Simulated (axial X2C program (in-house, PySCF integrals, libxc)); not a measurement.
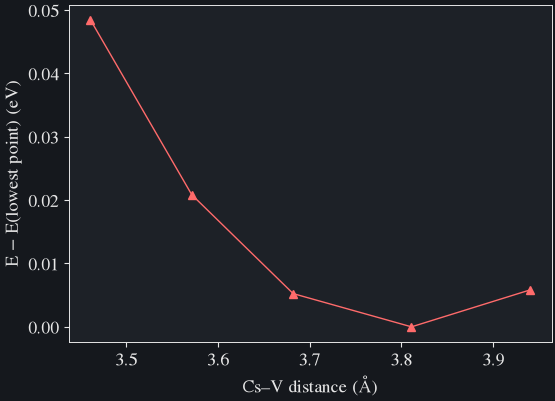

**Figure 1.** Energy at 5 bond lengths, for one set of occupations held fixed; the line joins the points. A polynomial of degree 3 through 5 points gives rₑ = 3.803 Å, ωₑ = 70.92 cm⁻¹ and Bₑ = 0.03164 cm⁻¹. The minimum lies 0.47 eV below Cs + V, each computed as one determinant at the same level.

# Run report: CsV, relativistic diatomic calculation

System: CsV, single determinant with M_S = 2 and |Λ| = 0.
Method: PBE50, spin-free X2C-1e, Cs dyall-cv3z, V dyall-cv3z (cores contracted) (axial X2C program (in-house, PySCF integrals, libxc)).

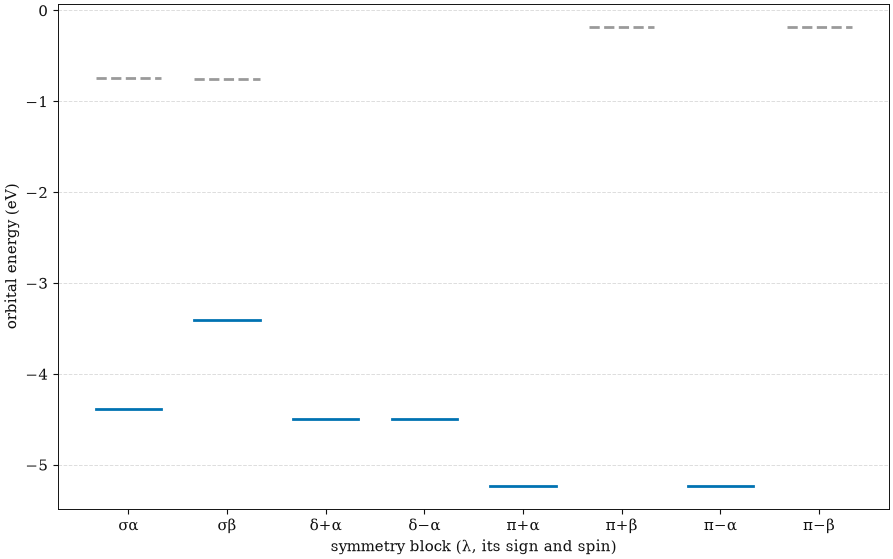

**Figure 2.** Orbital energies near the frontier at 3.68 Å, filled (solid) and empty (dashed); a label such as π−α means λ = −1 and α spin. The highest filled orbital (σβ; 50 % Cs s, 37 % V s) lies at −3.40 eV, the lowest empty one (σβ; 55 % Cs p, 26 % Cs s) at −0.76 eV.

Input and output of the run follow.

## The input
```
{"zs": [55, 23], "q": 0, "bas": ["dyall-cv3z", "dyall-cv3z"], "levels": ["PBE0", "HF", "PBE50"], "cc": true, "r0": 3.66, "thr": -2.0, "nmax": 90, "npts": 10, "nst": 2, "ntry": 6}
```

The line is the task of a batch: nuclear charges, charge, bases, the levels to run, a first guess of the distance and further settings. This report covers PBE50 without spin-orbit coupling. The log is that of the reference distance 3.682 Å.

Launched within a batch (the task file carries these settings):
```bash
python <driver script> task.json out
```

## The program's output
```
spin-free X2C-1e  PBE50
basis functions 258  fitting functions 1353  grid points 5808
iter        total energy     max residual
   1      -8734.945463685     1.42e-01
   2      -8734.949303668     5.93e-03
   3      -8734.949435900     2.67e-02
   4      -8734.949798028     2.27e-03
   5      -8734.949810879     2.52e-04
   6      -8734.949816066     5.30e-04
   7      -8734.949816910     2.12e-04
   8      -8734.949817333     6.08e-05
   9      -8734.949817446     7.43e-05
  10      -8734.949817488     2.53e-05
  11      -8734.949817496     6.15e-06
converged
one-electron -12313.54226380  Coulomb 3636.64391281  exact exchange -118.08138188  xc functional -121.77594334  nuclear repulsion 181.80585872
```

## The points of the curve

| R (Å) | E (hartree) | dipole (D; origin at the first atom, positive when the second is positive) | highest filled (eV) | lowest empty (eV) |
| --- | --- | --- | --- | --- |
| 3.461 | −8734.948229 | −6.05 | −3.41 | −0.74 |
| 3.571 | −8734.949244 | −6.15 | −3.41 | −0.75 |
| 3.682 | −8734.949817 | −6.26 | −3.40 | −0.76 |
| 3.811 | −8734.950010 | −6.39 | −3.39 | −0.78 |
| 3.940 | −8734.949797 | −6.51 | −3.38 | −0.80 |

## Key numbers

| quantity | value |
| --- | --- |
| outcome | converged |
| bond length rₑ | 3.803 Å |
| ωₑ | 70.92 cm⁻¹ |
| energy at the minimum | −8734.95001 hartree |
| depth below the fragments | 0.47 eV |
| largest ⟨S²⟩ along the curve | 6.29 |
| hardware | 1 thread of Arm Neoverse V2, 24 GiB of memory available, shared host |
| wall time | 6.8 s |
| peak memory | 1 GiB |

## Remarks

Caveats: 5 of the 10 points asked for were kept.
